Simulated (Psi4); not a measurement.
**Run report: CH$_{5}$OSi (charge −1), interaction calculation (part 1 of 2)**

System: CH$_{5}$OSi, charge −1, SMILES C[O-].[SiH2].
Method: SAPT0/cc-pVDZ, RHF (Psi4 1.11).

The geometry comes from this level: GFN2-xTB.

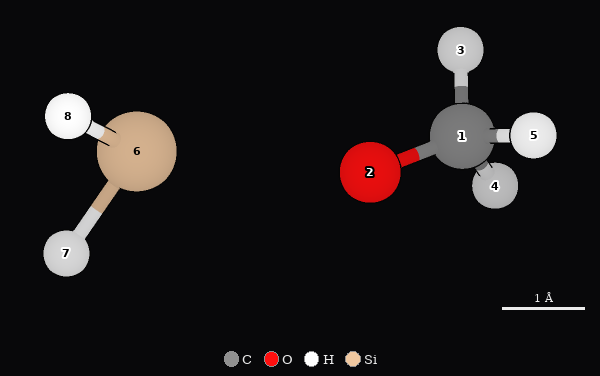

**Figure 1.** The structure (ball-and-stick view, seen at a tilt; atoms are numbered from 1 in the order of the input). Bond lengths as drawn: C–H 1.13 to 1.14 Å, C–O 1.32 Å and H–Si 1.52 to 1.53 Å.

**Summary**

```csv
quantity,value
outcome,converged
SCF energy,−404.434897 hartree
basis functions,71
hardware,"1 thread of AMD EPYC (Zen 3), 128 GiB of memory available, shared host"
wall time,5.7 s
peak memory,0.27 GiB
```

**Input (run.py)**
```python
import psi4

psi4.set_memory('1600 MB')
psi4.set_num_threads(1)
psi4.core.set_output_file('run.log', False)

m = psi4.geometry("""
-1 1
C     -1.438090     0.698120     0.630040
O     -0.142690     0.445840     0.532610
H     -2.128440    -0.155000     0.345960
H     -1.814300     1.568990    -0.001800
H     -1.779190     0.974310     1.681900
--
0 1
Si     1.719710    -1.079270    -1.087880
H      2.933960    -0.385660    -1.705880
H      2.649030    -2.067310    -0.394950
symmetry c1
no_reorient
no_com
""")

options = {'basis': 'cc-pVDZ', 'scf_type': 'df', 'freeze_core': 'true'}
psi4.set_options(options)

energy_value = psi4.energy('sapt0', molecule=m)
print('E =', round(energy_value, 9))
```

Run as:
```bash
python run.py
```

**Log**
```
=> Loading Basis Set <=

    Name: CC-PVDZ
    Role: ORBITAL
    Keyword: BASIS

   => Loading Basis Set <=

    Name: CC-PVDZ
    Role: ORBITAL
    Keyword: BASIS

  //>>>>>>>>>>>>>>>>>>>>>>>>>>>>>>>>>>>//
  //              Dimer HF             //
  //<<<<<<<<<<<<<<<<<<<<<<<<<<<<<<<<<<<//

   => Loading Basis Set <=

    Name: CC-PVDZ
    Role: ORBITAL
    Keyword: BASIS

         ---------------------------------------------------------
                                   SCF
                              RHF Reference
                        1 Threads,   1525 MiB Core
         ---------------------------------------------------------

  ==> Geometry <==

    Molecular point group: c1
    Full point group: C1

    Geometry (in Angstrom), charge = -1, multiplicity = 1:

       Center              X                  Y                   Z               Mass
    ------------   -----------------  -----------------  -----------------  -----------------
         C           -1.438090000000     0.698120000000     0.630040000000    12.000000000000
         O           -0.142690000000     0.445840000000     0.532610000000    15.994914619570
         H           -2.128440000000    -0.155000000000     0.345960000000     1.007825032230
         H           -1.814300000000     1.568990000000    -0.001800000000     1.007825032230
         H           -1.779190000000     0.974310000000     1.681900000000     1.007825032230
         SI           1.719710000000    -1.079270000000    -1.087880000000    27.976926534650
         H            2.933960000000    -0.385660000000    -1.705880000000     1.007825032230
         H            2.649030000000    -2.067310000000    -0.394950000000     1.007825032230

  Running in c1 symmetry.

  Rotational constants: A =      1.65308  B =      0.07444  C =      0.07369 [cm^-1]
  Rotational constants: A =  49558.01332  B =   2231.69574  C =   2209.12919 [MHz]
  Nuclear repulsion =   84.933748187677423

  Charge       = -1
  Multiplicity = 1
  Electrons    = 34
  Nalpha       = 17
  Nbeta        = 17

  ==> Algorithm <==

  SCF Algorithm Type is DF.
  DIIS enabled.
  MOM disabled.
  Fractional occupation disabled.
  Guess Type is SAD.
  Energy threshold   = 1.00e-08
  Density threshold  = 1.00e-08
  Integral threshold = 1.00e-12

  ==> Primary Basis <==

  Basis Set: CC-PVDZ
    Blend: CC-PVDZ
    Number of shells: 35
    Number of basis functions: 71
    Number of Cartesian functions: 74
    Spherical Harmonics?: true
    Max angular momentum: 2

   => Loading Basis Set <=

    Name: (CC-PVDZ AUX)
    Role: JKFIT
    Keyword: DF_BASIS_SCF

  ==> Integral Setup <==

  DFHelper Memory: AOs need 0.015 GiB; user supplied 1.118 GiB.
  SCF_SUBTYPE=INCORE selected. In-core MEM_DF algorithm will be used.
  Using in-core AOs.

  ==> MemDFJK: Density-Fitted J/K Matrices <==

    J tasked:                   Yes
    K tasked:                   Yes
    wK tasked:                   No
    Memory [MiB]:              1144
    Algorithm:                 Core
    Schwarz Cutoff:           1E-12
    Mask sparsity (%):       3.2930
    Fitting Condition:        1E-10

   => Auxiliary Basis Set <=

  Basis Set: (CC-PVDZ AUX)
    Blend: CC-PVDZ-JKFIT
    Number of shells: 129
    Number of basis functions: 367
    Number of Cartesian functions: 417
    Spherical Harmonics?: true
    Max angular momentum: 3

  Minimum eigenvalue in the overlap matrix is 1.7017232905E-02.
  Reciprocal condition number of the overlap matrix is 3.7237472575E-03.
    Using symmetric orthogonalization.

  ==> Pre-Iterations <==

  SCF Guess: Superposition of Atomic Densities via on-the-fly atomic UHF (no occupation information).

   -------------------------
    Irrep   Nso     Nmo
   -------------------------
     A         71      71
   -------------------------
    Total      71      71
   -------------------------

  ==> Iterations <==

                           Total Energy        Delta E     RMS |[F,P]|

   @DF-RHF iter SAD:  -403.12202353443519   -4.03122e+02   0.00000e+00
   @DF-RHF iter   1:  -404.26741879448048   -1.14540e+00   7.88909e-03 DIIS/ADIIS
   @DF-RHF iter   2:  -404.34895514135468   -8.15363e-02   6.34298e-03 DIIS/ADIIS
   @DF-RHF iter   3:  -404.43231231830146   -8.33572e-02   7.05392e-04 DIIS/ADIIS
   @DF-RHF iter   4:  -404.43442225767757   -2.10994e-03   2.00040e-04 DIIS/ADIIS
   @DF-RHF iter   5:  -404.43474748738856   -3.25230e-04   8.07706e-05 DIIS
   @DF-RHF iter   6:  -404.43484328523198   -9.57978e-05   3.90507e-05 DIIS
   @DF-RHF iter   7:  -404.43488829314947   -4.50079e-05   1.55365e-05 DIIS
   @DF-RHF iter   8:  -404.43489643200570   -8.13886e-06   5.73948e-06 DIIS
   @DF-RHF iter   9:  -404.43489726670401   -8.34698e-07   1.92274e-06 DIIS
   @DF-RHF iter  10:  -404.43489735003163   -8.33276e-08   5.72694e-07 DIIS
   @DF-RHF iter  11:  -404.43489735725478   -7.22315e-09   1.21594e-07 DIIS
   @DF-RHF iter  12:  -404.43489735746175   -2.06967e-10   2.62874e-08 DIIS
   @DF-RHF iter  13:  -404.43489735746920   -7.44649e-12   6.67545e-09 DIIS
  Energy and wave function converged.

  ==> Post-Iterations <==

    Orbital Energies [Eh]
    ---------------------

    Doubly Occupied:

       1A    -68.637660     2A    -20.206424     3A    -11.055738
       4A     -5.979879     5A     -4.082538     6A     -4.081024
       7A     -4.079970     8A     -1.015438     9A     -0.632740
      10A     -0.511353    11A     -0.352396    12A     -0.351216
      13A     -0.299093    14A     -0.293422    15A     -0.162430
      16A     -0.116296    17A     -0.100760

    Virtual:

      18A      0.197934    19A      0.321771    20A      0.364160
      21A      0.385570    22A      0.462796    23A      0.466579
      24A      0.546887    25A      0.577458    26A      0.587708
      27A      0.643436    28A      0.673173    29A      0.698961
      30A      0.707370    31A      0.768230    32A      0.773569
      33A      0.826997    34A      0.868481    35A      0.881884
      36A      1.041621    37A      1.055963    38A      1.059139
      39A      1.073690    40A      1.116226    41A      1.222187
      42A      1.403524    43A      1.413173    44A      1.416954
      45A      1.552322    46A      1.645480    47A      1.746855
      48A      1.756192    49A      1.796842    50A      1.888395
      51A      1.901372    52A      1.964378    53A      2.078886
      54A      2.085413    55A      2.125822    56A      2.130941
      57A      2.180529    58A      2.286011    59A      2.321771
      60A      2.375307    61A      2.495820    62A      2.498679
      63A      2.694945    64A      2.892418    65A      2.898424
      66A      2.912522    67A      3.392312    68A      3.394427
      69A      3.785378    70A      3.792050    71A      4.020821

    Final Occupation by Irrep:
              A
    DOCC [    17 ]
    NA   [    17 ]
    NB   [    17 ]

  @DF-RHF Final Energy:  -404.43489735746920

   => Energetics <=

    Nuclear Repulsion Energy =             84.9337481876774234
    One-Electron Energy =                -734.8205338736029262
    Two-Electron Energy =                 245.4518883284562776
    Total Energy =                       -404.4348973574691968

Computation Completed

Properties will be evaluated at   0.000000,   0.000000,   0.000000 [a0]

Properties computed using the SCF density matrix

 Multipole Moments:

 ------------------------------------------------------------------------------------
     Multipole            Electronic (a.u.)      Nuclear  (a.u.)        Total (a.u.)
 ------------------------------------------------------------------------------------

 L = 1.  Multiply by 2.5417464519 to convert [e a0] to [Debye]
 Dipole X            :        -26.8309177           26.7716366           -0.0592810
 Dipole Y            :         13.8370895          -14.0198970           -0.1828076
 Dipole Z            :         13.5275089          -13.7269139           -0.1994050
 Magnitude           :                                                    0.2769390

 ------------------------------------------------------------------------------------

	total time  =          2 seconds =       0.03 minutes

  //>>>>>>>>>>>>>>>>>>>>>>>>>>>>>>>>>>>//
  //            Monomer A HF           //
  //<<<<<<<<<<<<<<<<<<<<<<<<<<<<<<<<<<<//

  ==> Geometry <==

    Molecular point group: c1
    Full point group: C1

    Geometry (in Angstrom), charge = -1, multiplicity = 1:

       Center              X                  Y                   Z               Mass
    ------------   -----------------  -----------------  -----------------  -----------------
         C           -1.438090000000     0.698120000000     0.630040000000    12.000000000000
         O           -0.142690000000     0.445840000000     0.532610000000    15.994914619570
         H           -2.128440000000    -0.155000000000     0.345960000000     1.007825032230
         H           -1.814300000000     1.568990000000    -0.001800000000     1.007825032230
         H           -1.779190000000     0.974310000000     1.681900000000     1.007825032230
      Gh(SI)          1.719710000000    -1.079270000000    -1.087880000000    27.976926534650
      Gh(H)           2.933960000000    -0.385660000000    -1.705880000000     1.007825032230
      Gh(H)           2.649030000000    -2.067310000000    -0.394950000000     1.007825032230

  Running in c1 symmetry.

  Rotational constants: A =      1.65308  B =      0.07444  C =      0.07369 [cm^-1]
  Rotational constants: A =  49558.01332  B =   2231.69574  C =   2209.12919 [MHz]
  Nuclear repulsion =   34.566543633430484

  Charge       = -1
  Multiplicity = 1
  Electrons    = 18
  Nalpha       = 9
  Nbeta        = 9

  ==> Iterations <==

                           Total Energy        Delta E     RMS |[F,P]|

   @DF-RHF iter SAD:  -113.63358775254629   -1.13634e+02   0.00000e+00
   @DF-RHF iter   1:  -114.23948329352015   -6.05896e-01   8.02124e-03 DIIS/ADIIS
   @DF-RHF iter   2:  -114.33227835182690   -9.27951e-02   5.93758e-03 DIIS/ADIIS
   @DF-RHF iter   3:  -114.40024755538866   -6.79692e-02   5.93576e-04 DIIS/ADIIS
   @DF-RHF iter   4:  -114.40139281349730   -1.14526e-03   1.88370e-04 DIIS/ADIIS
   @DF-RHF iter   5:  -114.40153213761958   -1.39324e-04   4.53605e-05 DIIS
   @DF-RHF iter   6:  -114.40154056615960   -8.42854e-06   9.35628e-06 DIIS
   @DF-RHF iter   7:  -114.40154112383166   -5.57672e-07   2.01121e-06 DIIS
   @DF-RHF iter   8:  -114.40154115505200   -3.12203e-08   3.96264e-07 DIIS
   @DF-RHF iter   9:  -114.40154115632326   -1.27126e-09   6.49354e-08 DIIS
   @DF-RHF iter  10:  -114.40154115635445   -3.11928e-11   1.07967e-08 DIIS
   @DF-RHF iter  11:  -114.40154115635532   -8.66862e-13   2.43931e-09 DIIS
  Energy and wave function converged.

  ==> Post-Iterations <==

    Final Occupation by Irrep:
              A
    DOCC [     9 ]
    NA   [     9 ]
    NB   [     9 ]

  @DF-RHF Final Energy:  -114.40154115635532

   => Energetics <=

    Nuclear Repulsion Energy =             34.5665436334304843
    One-Electron Energy =                -230.2341089822540141
    Two-Electron Energy =                  81.2660241924682083
    Total Energy =                       -114.4015411563553215

Computation Completed

Properties will be evaluated at   0.000000,   0.000000,   0.000000 [a0]

Properties computed using the SCF density matrix

 Multipole Moments:
```
